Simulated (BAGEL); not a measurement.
# One shape, several levels: doublet [C4H8O2]+

Aim: a comparison of 3 runs (UHF/STO-3G, UHF/3-21G, ROHF/6-31G*) of doublet [C4H8O2]+. 

The calculation is run with BAGEL 1.2.2.

## Step 1: The system as given

[C4H8O2]+: 14 atoms, total charge +1, spin state doublet. As SMILES of the parent species, `CCCC(=O)O`. The coordinates come from a PBE0-D4/def2-TZVP relaxation. This is one conformer, not always the lowest. That shape belongs to the parent species and isn't relaxed for this state.

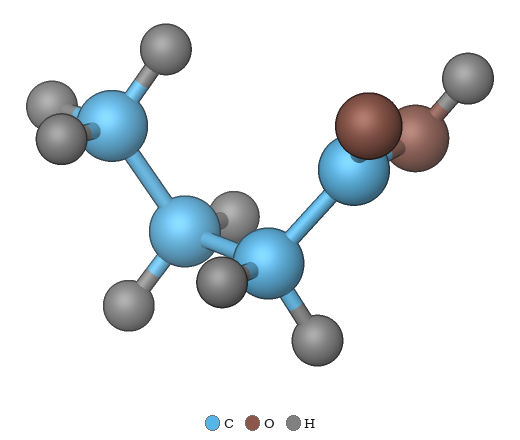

Viewed from a chosen angle; carbon blue, oxygen brown, hydrogen grey.

## Step 2: The energy at UHF/STO-3G (density fitting with cc-pvqz-jkfit) (run 1)

input.json reads:

```json
{ "bagel" : [

{
  "title" : "molecule",
  "basis" : "sto-3g",
  "df_basis" : "cc-pvqz-jkfit",
  "angstrom" : true,
  "geometry" : [
    { "atom" : "C", "xyz" : [   -0.645840,    0.993790,    1.157890 ] },
    { "atom" : "C", "xyz" : [   -0.617450,    0.806450,   -0.349040 ] },
    { "atom" : "C", "xyz" : [   -0.402320,   -0.647170,   -0.763400 ] },
    { "atom" : "C", "xyz" : [    0.897730,   -1.217930,   -0.275680 ] },
    { "atom" : "O", "xyz" : [    1.025050,   -2.205320,    0.395840 ] },
    { "atom" : "O", "xyz" : [    1.954130,   -0.488310,   -0.683910 ] },
    { "atom" : "H", "xyz" : [    0.301560,    0.696100,    1.615410 ] },
    { "atom" : "H", "xyz" : [   -1.434980,    0.392190,    1.616680 ] },
    { "atom" : "H", "xyz" : [   -0.824700,    2.038310,    1.420850 ] },
    { "atom" : "H", "xyz" : [   -1.562220,    1.146200,   -0.783220 ] },
    { "atom" : "H", "xyz" : [    0.169050,    1.424920,   -0.788950 ] },
    { "atom" : "H", "xyz" : [   -0.405690,   -0.724650,   -1.855400 ] },
    { "atom" : "H", "xyz" : [   -1.195280,   -1.288560,   -0.376750 ] },
    { "atom" : "H", "xyz" : [    2.740960,   -0.925980,   -0.330330 ] }
  ]
},
{
  "title" : "uhf",
  "charge" : 1,
  "nopen" : 1
},
{
  "title" : "print",
  "file" : "orbitals.molden",
  "orbitals" : true
}

]}
```

Launch:

```console
$ BAGEL_NUM_THREADS=1 BAGEL input.json > input.out
```

Log:

```text
* using 1 threads per process

  ===============================================================
  ===============================================================

  *** Geometry ***

  { "atom" : "C", "xyz" : [     -1.220461,      1.877991,      2.188095 ] },
  { "atom" : "C", "xyz" : [     -1.166811,      1.523970,     -0.659590 ] },
  { "atom" : "C", "xyz" : [     -0.760275,     -1.222974,     -1.442617 ] },
  { "atom" : "C", "xyz" : [      1.696464,     -2.301554,     -0.520960 ] },
  { "atom" : "O", "xyz" : [      1.937064,     -4.167451,      0.748029 ] },
  { "atom" : "O", "xyz" : [      3.692771,     -0.922772,     -1.292403 ] },
  { "atom" : "H", "xyz" : [      0.569866,      1.315438,      3.052682 ] },
  { "atom" : "H", "xyz" : [     -2.711719,      0.741132,      3.055082 ] },
  { "atom" : "H", "xyz" : [     -1.558457,      3.851848,      2.685017 ] },
  { "atom" : "H", "xyz" : [     -2.952168,      2.166004,     -1.480071 ] },
  { "atom" : "H", "xyz" : [      0.319458,      2.692709,     -1.490899 ] },
  { "atom" : "H", "xyz" : [     -0.766643,     -1.369390,     -3.506198 ] },
  { "atom" : "H", "xyz" : [     -2.258752,     -2.435025,     -0.711954 ] },
  { "atom" : "H", "xyz" : [      5.179664,     -1.749849,     -0.624233 ] },

  Number of auxiliary basis functions:     1044

  Since a DF basis is specified, we compute 2- and 3-index integrals:
    o Being stored without compression. Storage requirement is 0.012 GB

  Number of basis functions:       38
  Number of electrons      :       48

    * METHOD: MOLECULE                             1.27

  *** Open-shell HF ***

  === Nuclear Repulsion ===
   245.5949266165

      * DIIS with orbital gradients will be used.

  === UHF iteration (sto-3g) ===
      0       -301.51601862          0.03938817           0.20
      1       -301.66240188          0.02349570           0.20
      2       -301.70787583          0.01098537           0.20
      3       -301.72258330          0.00313160           0.20
      4       -301.72664424          0.00111089           0.20
      5       -301.72711989          0.00048849           0.20
      6       -301.72728820          0.00028477           0.20
      7       -301.72736289          0.00015678           0.20
      8       -301.72739043          0.00006477           0.20
      9       -301.72739417          0.00002339           0.20
     10       -301.72739473          0.00000877           0.21
     11       -301.72739481          0.00000348           0.20
     12       -301.72739482          0.00000189           0.20
     13       -301.72739483          0.00000095           0.20
     14       -301.72739483          0.00000061           0.20
     15       -301.72739483          0.00000046           0.20
     16       -301.72739484          0.00000036           0.20
     17       -301.72739484          0.00000020           0.20
     18       -301.72739484          0.00000010           0.20
     19       -301.72739484          0.00000007           0.20
     20       -301.72739484          0.00000005           0.20
     21       -301.72739484          0.00000003           0.20
     22       -301.72739484          0.00000001           0.20
     23       -301.72739484          0.00000001           0.20
    * SCF iteration converged.

    * S^2 (UHF) is 0.7696

    * Permanent dipole moment:
           (   -0.977748,     1.221176,     0.316249) a.u.

    * METHOD: UHF                                  5.05

    * METHOD: PRINT                                0.00

  ===============================================================
```

It took 6.6 s on 1 thread of Arm Neoverse V2, shared host; peak memory 0.12 GiB.

## Step 3: The energy at UHF/3-21G (density fitting with cc-pvqz-jkfit) (run 2)

hf.json reads:

```json
{ "bagel" : [

{
  "title" : "molecule",
  "basis" : "3-21g",
  "df_basis" : "cc-pvqz-jkfit",
  "angstrom" : true,
  "geometry" : [
    { "atom" : "C", "xyz" : [      -0.645840,       0.993790,       1.157890 ] },
    { "atom" : "C", "xyz" : [      -0.617450,       0.806450,      -0.349040 ] },
    { "atom" : "C", "xyz" : [      -0.402320,      -0.647170,      -0.763400 ] },
    { "atom" : "C", "xyz" : [       0.897730,      -1.217930,      -0.275680 ] },
    { "atom" : "O", "xyz" : [       1.025050,      -2.205320,       0.395840 ] },
    { "atom" : "O", "xyz" : [       1.954130,      -0.488310,      -0.683910 ] },
    { "atom" : "H", "xyz" : [       0.301560,       0.696100,       1.615410 ] },
    { "atom" : "H", "xyz" : [      -1.434980,       0.392190,       1.616680 ] },
    { "atom" : "H", "xyz" : [      -0.824700,       2.038310,       1.420850 ] },
    { "atom" : "H", "xyz" : [      -1.562220,       1.146200,      -0.783220 ] },
    { "atom" : "H", "xyz" : [       0.169050,       1.424920,      -0.788950 ] },
    { "atom" : "H", "xyz" : [      -0.405690,      -0.724650,      -1.855400 ] },
    { "atom" : "H", "xyz" : [      -1.195280,      -1.288560,      -0.376750 ] },
    { "atom" : "H", "xyz" : [       2.740960,      -0.925980,      -0.330330 ] }
  ]
},

{ "title" : "uhf", "charge" : 1, "nopen" : 1 },

{ "title" : "print", "file" : "orbitals.molden", "orbitals" : true }

]}
```

Launch:

```console
$ BAGEL_NUM_THREADS=1 BAGEL hf.json > hf.out
```

Log:

```text
* using 1 threads per process

  ===============================================================
  ===============================================================

  *** Geometry ***

  { "atom" : "C", "xyz" : [     -1.220461,      1.877991,      2.188095 ] },
  { "atom" : "C", "xyz" : [     -1.166811,      1.523970,     -0.659590 ] },
  { "atom" : "C", "xyz" : [     -0.760275,     -1.222974,     -1.442617 ] },
  { "atom" : "C", "xyz" : [      1.696464,     -2.301554,     -0.520960 ] },
  { "atom" : "O", "xyz" : [      1.937064,     -4.167451,      0.748029 ] },
  { "atom" : "O", "xyz" : [      3.692771,     -0.922772,     -1.292403 ] },
  { "atom" : "H", "xyz" : [      0.569866,      1.315438,      3.052682 ] },
  { "atom" : "H", "xyz" : [     -2.711719,      0.741132,      3.055082 ] },
  { "atom" : "H", "xyz" : [     -1.558457,      3.851848,      2.685017 ] },
  { "atom" : "H", "xyz" : [     -2.952168,      2.166004,     -1.480071 ] },
  { "atom" : "H", "xyz" : [      0.319458,      2.692709,     -1.490899 ] },
  { "atom" : "H", "xyz" : [     -0.766643,     -1.369390,     -3.506198 ] },
  { "atom" : "H", "xyz" : [     -2.258752,     -2.435025,     -0.711954 ] },
  { "atom" : "H", "xyz" : [      5.179664,     -1.749849,     -0.624233 ] },

  Number of auxiliary basis functions:     1044

  Since a DF basis is specified, we compute 2- and 3-index integrals:
    o Being stored without compression. Storage requirement is 0.041 GB

  Number of basis functions:       70
  Number of electrons      :       48

    * METHOD: MOLECULE                             1.29

  *** Open-shell HF ***

  === Nuclear Repulsion ===
   245.5949266165

      * DIIS with orbital gradients will be used.

  === UHF iteration (3-21g) ===
      0       -303.55358471          0.04343681           0.40
      1       -303.67670702          0.03624257           0.39
      2       -303.72207328          0.02816686           0.39
      3       -303.80388022          0.00571022           0.38
      4       -303.81576934          0.00423654           0.39
      5       -303.83165267          0.00187961           0.39
      6       -303.83430070          0.00101762           0.40
      7       -303.83503362          0.00055916           0.40
      8       -303.83518165          0.00038802           0.40
      9       -303.83527424          0.00022846           0.40
     10       -303.83531312          0.00012063           0.40
     11       -303.83533190          0.00005221           0.39
     12       -303.83533519          0.00002888           0.39
     13       -303.83533609          0.00002324           0.38
     14       -303.83533682          0.00001943           0.37
     15       -303.83533744          0.00001550           0.39
     16       -303.83533819          0.00000906           0.39
     17       -303.83533842          0.00000450           0.39
     18       -303.83533848          0.00000294           0.39
     19       -303.83533851          0.00000198           0.39
     20       -303.83533852          0.00000090           0.39
     21       -303.83533852          0.00000056           0.39
     22       -303.83533852          0.00000038           0.39
     23       -303.83533852          0.00000025           0.39
     24       -303.83533852          0.00000017           0.38
     25       -303.83533852          0.00000012           0.39
     26       -303.83533852          0.00000009           0.38
     27       -303.83533852          0.00000005           0.39
     28       -303.83533852          0.00000003           0.39
     29       -303.83533852          0.00000001           0.39
     30       -303.83533852          0.00000001           0.39
    * SCF iteration converged.

    * S^2 (UHF) is 0.7654

    * Permanent dipole moment:
           (   -0.730491,     0.952490,     0.332371) a.u.

    * METHOD: UHF                                 12.46

    * METHOD: PRINT                                0.01

  ===============================================================
```

It took 14 s on 1 thread of Arm Neoverse V2, shared host; peak memory 0.19 GiB.

## Step 4: A single-point energy at ROHF/6-31G(d) (density fitting with cc-pvqz-jkfit, spherical functions) (run 3)

calc.json reads:

```json
{ "bagel": [

{
  "title": "molecule",
  "basis": "6-31gs.json",
  "df_basis": "cc-pvqz-jkfit",
  "angstrom": true,
  "geometry": [
    { "atom": "C", "xyz": [   -0.645840,    0.993790,    1.157890 ] },
    { "atom": "C", "xyz": [   -0.617450,    0.806450,   -0.349040 ] },
    { "atom": "C", "xyz": [   -0.402320,   -0.647170,   -0.763400 ] },
    { "atom": "C", "xyz": [    0.897730,   -1.217930,   -0.275680 ] },
    { "atom": "O", "xyz": [    1.025050,   -2.205320,    0.395840 ] },
    { "atom": "O", "xyz": [    1.954130,   -0.488310,   -0.683910 ] },
    { "atom": "H", "xyz": [    0.301560,    0.696100,    1.615410 ] },
    { "atom": "H", "xyz": [   -1.434980,    0.392190,    1.616680 ] },
    { "atom": "H", "xyz": [   -0.824700,    2.038310,    1.420850 ] },
    { "atom": "H", "xyz": [   -1.562220,    1.146200,   -0.783220 ] },
    { "atom": "H", "xyz": [    0.169050,    1.424920,   -0.788950 ] },
    { "atom": "H", "xyz": [   -0.405690,   -0.724650,   -1.855400 ] },
    { "atom": "H", "xyz": [   -1.195280,   -1.288560,   -0.376750 ] },
    { "atom": "H", "xyz": [    2.740960,   -0.925980,   -0.330330 ] }
  ]
},
{ "title": "rohf", "charge": 1, "nopen": 1 },
{ "title": "print", "file": "orbitals.molden", "orbitals": true }

]}
```

The basis set 6-31G* is read from a file made from the Basis Set Exchange's data (not shown).

Launch:

```console
$ BAGEL_NUM_THREADS=1 BAGEL calc.json > calc.out
```

Log:

```text
* using 1 threads per process

  ===============================================================
  ===============================================================

  *** Geometry ***

  { "atom" : "C", "xyz" : [     -1.220461,      1.877991,      2.188095 ] },
  { "atom" : "C", "xyz" : [     -1.166811,      1.523970,     -0.659590 ] },
  { "atom" : "C", "xyz" : [     -0.760275,     -1.222974,     -1.442617 ] },
  { "atom" : "C", "xyz" : [      1.696464,     -2.301554,     -0.520960 ] },
  { "atom" : "O", "xyz" : [      1.937064,     -4.167451,      0.748029 ] },
  { "atom" : "O", "xyz" : [      3.692771,     -0.922772,     -1.292403 ] },
  { "atom" : "H", "xyz" : [      0.569866,      1.315438,      3.052682 ] },
  { "atom" : "H", "xyz" : [     -2.711719,      0.741132,      3.055082 ] },
  { "atom" : "H", "xyz" : [     -1.558457,      3.851848,      2.685017 ] },
  { "atom" : "H", "xyz" : [     -2.952168,      2.166004,     -1.480071 ] },
  { "atom" : "H", "xyz" : [      0.319458,      2.692709,     -1.490899 ] },
  { "atom" : "H", "xyz" : [     -0.766643,     -1.369390,     -3.506198 ] },
  { "atom" : "H", "xyz" : [     -2.258752,     -2.435025,     -0.711954 ] },
  { "atom" : "H", "xyz" : [      5.179664,     -1.749849,     -0.624233 ] },

  Number of auxiliary basis functions:     1044

  Since a DF basis is specified, we compute 2- and 3-index integrals:
    o Being stored without compression. Storage requirement is 0.084 GB

  Number of basis functions:      100
  Number of electrons      :       48

    * METHOD: MOLECULE                             1.49

  *** Open-shell HF ***

  === Nuclear Repulsion ===
   245.5949266165

      * DIIS with orbital gradients will be used.

  === ROHF iteration (6-31gs.json) ===
      0       -305.14832014          0.03791969           0.61
      1       -305.27793839          0.03335525           0.61
      2       -305.30923945          0.02836707           0.61
      3       -305.46916427          0.00618492           0.61
      4       -305.48415134          0.00470019           0.61
      5       -305.50201742          0.00458396           0.61
      6       -305.52645555          0.00194318           0.60
      7       -305.53044651          0.00196351           0.60
      8       -305.53179282          0.00112864           0.61
      9       -305.53284270          0.00074516           0.61
     10       -305.53276014          0.00015047           0.61
     11       -305.53288852          0.00008550           0.61
     12       -305.53292561          0.00006009           0.61
     13       -305.53293814          0.00004147           0.61
     14       -305.53294040          0.00002502           0.61
     15       -305.53294376          0.00002097           0.61
     16       -305.53294548          0.00001561           0.61
     17       -305.53294572          0.00001050           0.62
     18       -305.53294549          0.00000466           0.61
     19       -305.53294577          0.00000251           0.61
     20       -305.53294595          0.00000188           0.60
     21       -305.53294595          0.00000125           0.61
     22       -305.53294600          0.00000080           0.60
     23       -305.53294607          0.00000052           0.60
     24       -305.53294606          0.00000020           0.60
     25       -305.53294608          0.00000016           0.61
     26       -305.53294608          0.00000013           0.60
     27       -305.53294608          0.00000010           0.60
     28       -305.53294608          0.00000006           0.60
     29       -305.53294608          0.00000002           0.60
     30       -305.53294608          0.00000001           0.60
    * SCF iteration converged.

    * S^2 (ROHF) is 0.7500

    * Permanent dipole moment:
           (   -0.748145,     0.996407,     0.309660) a.u.

    * METHOD: ROHF                                19.37

    * METHOD: PRINT                                0.02

  ===============================================================
```

Run time: 21 s. Hardware: 1 thread of Arm Neoverse V2, shared host; peak memory 0.28 GiB.

## Step 5: The series

| run | level | energy (Eh) | ⟨S²⟩ | wall time |
| --- | --- | --- | --- | --- |
| 1 | UHF/STO-3G (density fitting with cc-pvqz-jkfit) | -301.727395 | 0.770 | 6.6 s |
| 2 | UHF/3-21G (density fitting with cc-pvqz-jkfit) | -303.835339 | 0.765 | 14 s |
| 3 | ROHF/6-31G* (density fitting with cc-pvqz-jkfit, spherical functions) | -305.532946 | 0.750 | 21 s |

## Step 6: Results

| quantity | value |
| --- | --- |
| run 3: total energy | -305.53295 Eh |
| run 3: ⟨S²⟩ | 0.750 |

In run 1 the basis is minimal, so the values are rough. All runs together took 42 s, the longest 21 s.
